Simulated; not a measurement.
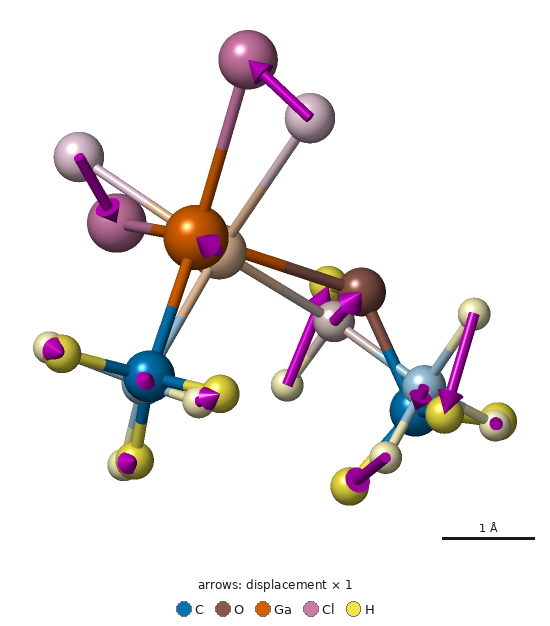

This is a relaxation of C2H7Cl2GaO (coarse preliminary run). The starting structure is drawn faded, the final one solid; purple arrows show the displacements, at their true length. The two geometries are superimposed by the best rigid fit.

The picture is a ball-and-stick view, seen at a tilt.

The start comes from a force field.

Theory: RKS PBE-D4/def2-SVP. Set-up: force threshold 0.03 eV/Å; at most 200 steps.

Q: What happened in the run?

A: Over 23 accepted moves (26 points after the start) the energy falls by 126.2 kJ/mol. Largest force component: 6.7 eV/Å at the start, 0.018 eV/Å at the end. The line search rejected the trial steps at points 3, 19, 21 of the run, counted from 0. The largest moves after the best rigid fit, 1.18 Å, are those of H atoms. By element the largest moves are H 1.18 Å, Cl 1.02 Å, O 0.61 Å, Ga 0.41 Å, C 0.32 Å. Some distances before and after: Ga–O 1.836 → 2.130 Å, C–H 0.989 → 1.108 Å, C–Ga 2.042 → 1.963 Å, Cl–Ga 2.178 → 2.229 Å. Bond angles that change, for instance: O–Ga–Cl 110.5° → 85.9°, C–Ga–Cl 106.4° → 122.0°, C–O–Ga 109.2° → 121.9°. Among other motions, groups turn about Ga–O by about 65°.

Timing: the run behind this (13 atoms in its input) took 58 s (wall time) on 4 threads of Arm Neoverse V2. Command: `dft run in.yaml --threads 4 --pin off --events-out ev --progress --plain --max-ram 11315MiB`. The host was shared with other jobs. The program was a development build.
